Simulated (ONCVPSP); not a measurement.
# Pseudopotential generation for Au

System: gold (Au, Z = 79), core [Kr] 4d10 4f14, reference valence 5s2 5p6 5d10 6s0.75 (an ion of charge +0.25), valence charge 19.
Method: ONCV potential, PBE, scalar-relativistic, made with ONCVPSP 4.0.1.

**Input**
```
# ATOM AND REFERENCE CONFIGURATION
# atsym  z   nc   nv     iexc    psfile
  Au 79.00   10    4        4      upf
#
#   n    l    f
    1    0    2.00
    2    0    2.00
    2    1    6.00
    3    0    2.00
    3    1    6.00
    3    2   10.00
    4    0    2.00
    4    1    6.00
    4    2   10.00
    4    3   14.00
    5    0    2.00
    5    1    6.00
    5    2   10.00
    6    0    0.75
#
# PSEUDOPOTENTIAL AND OPTIMIZATION
# lmax
    2
#
#   l,   rc,      ep,       ncon, nbas, qcut
    0    1.35    0.00    5    8    9.90
    1    1.80    0.00    3    7    8.30
    2    1.45    0.00    4    9    5.60
#
# LOCAL POTENTIAL
# lloc, lpopt,  rc(5),   dvloc0
    4    5    1.25    0.00
#
# VANDERBILT-KLEINMAN-BYLANDER PROJECTORs
# l, nproj, debl
    0    2    2.70
    1    1    4.00
    2    2    2.60
#
# MODEL CORE CHARGE
# icmod, fcfact, rcfact
    0    0.00    0.00
#
# LOG DERIVATIVE ANALYSIS
# epsh1, epsh2, depsh
   -6.00    5.00    0.04
#
# OUTPUT GRID
# rlmax, drl
    6.00    0.01
#
# TEST CONFIGURATIONS
# ncnf
    4
# nvcnf
#   n    l    f
    4
    5    0    2.00
    5    1    6.00
    5    2   10.00
    6    0    1.00
#
    4
    5    0    2.00
    5    1    6.00
    5    2   10.00
    6    0    0.00
#
    4
    5    0    2.00
    5    1    6.00
    5    2    9.00
    6    0    0.00
#
    4
    5    0    2.00
    5    1    6.00
    5    2    9.00
    6    0    1.00
#
```

Run as:
```bash
oncvpsp.x < Au.dat > Au.out
```

**Output (extracts)**
```
ONCVPSP  (Optimized Norm-Conservinng Vanderbilt PSeudopotential)
scalar-relativistic version 4.0.1

#   n    l    f        energy (Ha)
    1    0    2.00    -2.9689995E+03
    2    0    2.00    -5.2389533E+02
    2    1    6.00    -4.5284072E+02
    3    0    2.00    -1.2370807E+02
    3    1    6.00    -1.0310294E+02
    3    2   10.00    -8.1116397E+01
    4    0    2.00    -2.6908256E+01
    4    1    6.00    -2.0153354E+01
    4    2   10.00    -1.2049748E+01
    4    3   14.00    -3.0544250E+00
    5    0    2.00    -4.0562247E+00
    5    1    6.00    -2.2712069E+00
    5    2   10.00    -3.2636128E-01
    6    0    0.75    -2.7702018E-01

Reference configufation results
  iterations    27
  all-electron total energy (Ha)   -1.90118095D+04

Begin loop to  construct optimized pseudo wave functions
and semi-local pseudopoentials for all angular momenta

Calculating optimized projector #   1

 for l=   0

    Fraction of norm inside rc  0.913045
    Optimizing pswf for qcut=   9.91 a_B^-1,  ecut=  49.13 Ha
    Residual kinetic energy error=  2.85D-05 Ha
 ERROR pspot:  first pseudo wave function has node,          program will stop
 ERROR pspot: try changing psp parameters for this l
```

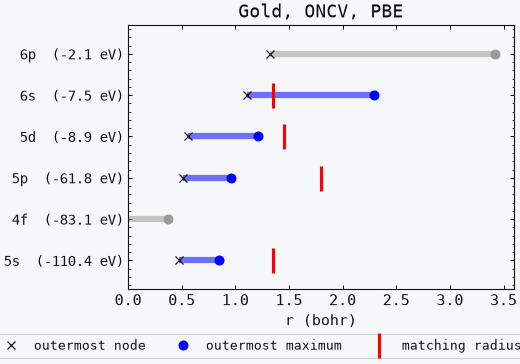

Fig. 1: Outer shells of the all-electron reference atom: each bar runs from the outermost node (or the nucleus) to the outermost maximum of u(r); the tick is the radius chosen for the pseudo-wave. Shells without a tick have no pseudo-wave of their own. Levels, nodes and maxima are from ld1.x, scalar-relativistic.

- Radii against the shells: 5s: 1.35 bohr, outside the maximum; 5p: 1.80 bohr, outside the maximum; 5d: 1.45 bohr, outside the maximum; 6s: 1.35 bohr, between node and maximum.

**Outcome**

- outcome: ended with an error
- hardware: 1 CPU thread, shared host

**What went wrong**

The generator stopped with the message “ERROR pspot: first pseudo wave function has node, program will stop”. In words: the optimised pseudo-wave of the first projector has a node, so the radial equation cannot be inverted for a potential. It was at work on the s channel when it stopped.

Cost: the ONCVPSP run behind this lasted 0.15 s of wall time on one thread (processor not recorded).
